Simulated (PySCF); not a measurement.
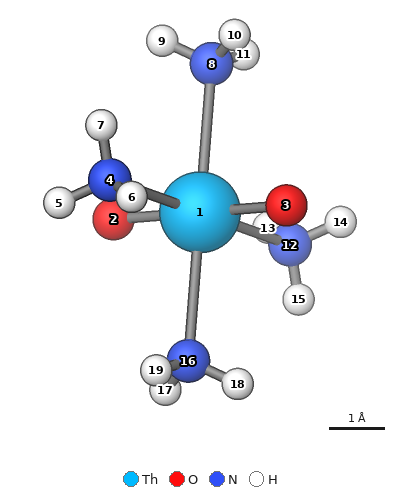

**Figure 1.** The input geometry (ball-and-stick view, seen at a tilt; atoms are numbered from 1 in the order of the input). Sticks mark near contacts. Bond lengths as drawn: H–N 1.03 Å, N–Th 2.81 Å and O–Th 1.99 Å.

Run report: ThN$_{4}$H$_{12}$O$_{2}$, single-point calculation

The run: single-point calculation of ThN$_{4}$H$_{12}$O$_{2}$ (Th(O)2(NH3)4). Method and program: RKS TPSSh, Th Stuttgart RSC 1997 with ECP60, O def2-SVP, N def2-SVP, H def2-SVP; non-relativistic Hamiltonian with a scalar-relativistic core potential; density fitting (PySCF 2.14.0).

**Output**
```
init E= -784.106958056819
  HOMO = -0.0991111481119979  LUMO = -0.0273575960835508  gap/eV = 1.95251
cycle= 1 E= -784.10712094246  delta_E= -0.000163  |g|= 0.0639  |ddm|= 0.409
  HOMO = -0.0947672618115121  LUMO = -0.0274001646590776  gap/eV = 1.83315
cycle= 2 E= -784.099377763052  delta_E= 0.00774  |g|= 0.21  |ddm|= 0.225
  HOMO = -0.0988528673966975  LUMO = -0.0270315611003973  gap/eV = 1.95436
cycle= 3 E= -784.107944028061  delta_E= -0.00857  |g|= 0.0083  |ddm|= 0.187
  HOMO = -0.0975688194347697  LUMO = -0.0269793683636408  gap/eV = 1.92084
cycle= 4 E= -784.10795760172  delta_E= -1.36e-05  |g|= 0.0016  |ddm|= 0.0284
  HOMO = -0.0977090019656437  LUMO = -0.0269787555847216  gap/eV = 1.92467
cycle= 5 E= -784.10795811498  delta_E= -5.13e-07  |g|= 0.00036  |ddm|= 0.00387
  HOMO = -0.09772209482162  LUMO = -0.0269848727734221  gap/eV = 1.92486
cycle= 6 E= -784.107958140665  delta_E= -2.57e-08  |g|= 0.000112  |ddm|= 0.000462
  HOMO = -0.097717410915017  LUMO = -0.026983870517487  gap/eV = 1.92476
cycle= 7 E= -784.107958142897  delta_E= -2.23e-09  |g|= 4.51e-05  |ddm|= 0.000203
  HOMO = -0.0977171483990098  LUMO = -0.0269839438011239  gap/eV = 1.92475
```

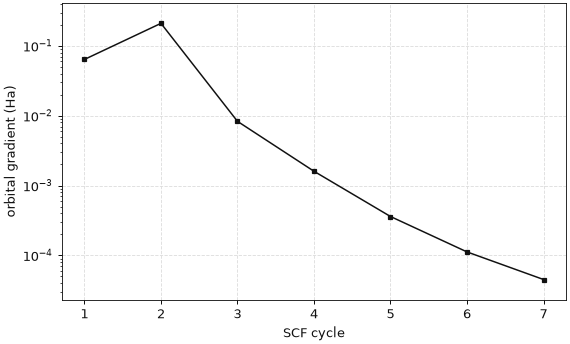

**Figure 2.** Convergence of the self-consistent field: orbital gradient against the SCF cycle. The residual comes down, with one marked jump up, by a factor of about 3, at step 2.

```
Extra cycle  E= -784.107958139553  delta_E= 3.34e-09  |g|= 0.000136  |ddm|= 0.000131
converged SCF energy = -784.107958139553
```

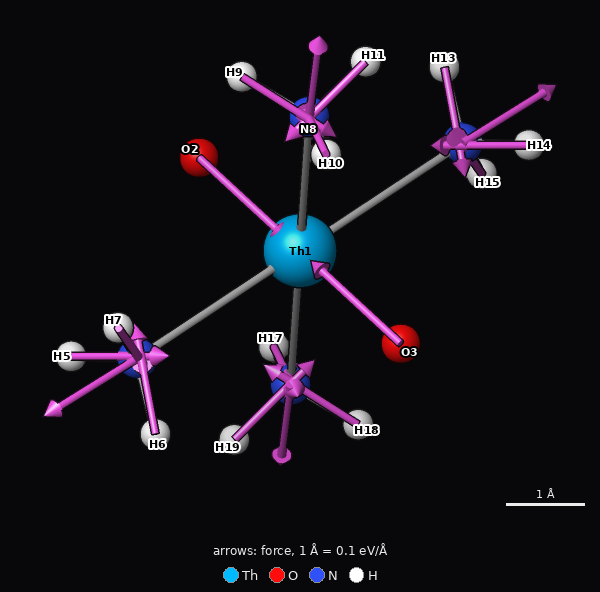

**Figure 3.** Forces on the atoms as pink arrows (ball-and-stick view, seen at a tilt; atoms are numbered from 1 in the order of the input); the smallest are left out. The largest act on O2, O3 (0.18 eV/Å); all 4 N atoms (0.17 eV/Å); all 12 H atoms (0.15 eV/Å). The geometry is not a stationary point of this energy.

The run was set up as follows.

**Input**
```python
mol = gto.M(atom='''
Th    -0.00000     0.00000     0.00000
O     -0.00000    -0.00000     1.98575
O      0.00000    -0.00000    -1.98575
N      2.80895    -0.00682     0.00000
H      3.19736    -0.46853     0.83062
H      3.19736    -0.46853    -0.83062
H      3.19841     0.94321    -0.00000
N      0.00682     2.80895    -0.00000
H      0.46853     3.19736     0.83062
H      0.46853     3.19736    -0.83062
H     -0.94321     3.19841     0.00000
N     -2.80895     0.00682    -0.00000
H     -3.19736     0.46853     0.83062
H     -3.19736     0.46853    -0.83062
H     -3.19841    -0.94321    -0.00000
N     -0.00682    -2.80895     0.00000
H     -0.46853    -3.19736     0.83062
H     -0.46853    -3.19736    -0.83062
H      0.94321    -3.19841     0.00000''',
    basis={'Th': 'Stuttgart RSC 1997', 'O': 'def2-SVP', 'N': 'def2-SVP', 'H': 'def2-SVP'},
    ecp={'Th': 'Stuttgart RSC 1997'},
    charge=0, spin=0)
mf = dft.RKS(mol, xc='TPSSH')
mf.grids.atom_grid = (75, 302)  # f atoms: at least (60, 302), unpruned
mf = mf.density_fit()  # Th AutoAux, O def2-universal-JKFIT, N def2-universal-JKFIT, H def2-universal-JKFIT
mf.conv_tol = 1e-08; mf.max_cycle = 55
mf.kernel(dm0)
```

The script is an equivalent of the set-up of the self-consistent field. The run itself was carried out by a driver, which started from the orbitals of the step before it where there was one and computed the further properties.

Command:
```bash
OMP_NUM_THREADS=4 python <driver script>
```

**Results in brief**

- outcome: converged
- total energy: −784.107958 hartree
- HOMO: −2.66 eV
- LUMO: −0.73 eV
- largest force (length of the vector): 0.181 eV/Å
- dipole moment: 0.00 D
- hardware: 4 threads of AMD EPYC (Zen 3), 32 GiB of memory available, shared host
- wall time: 76 s (CPU time 5.1 min)
- peak memory: 4 GiB
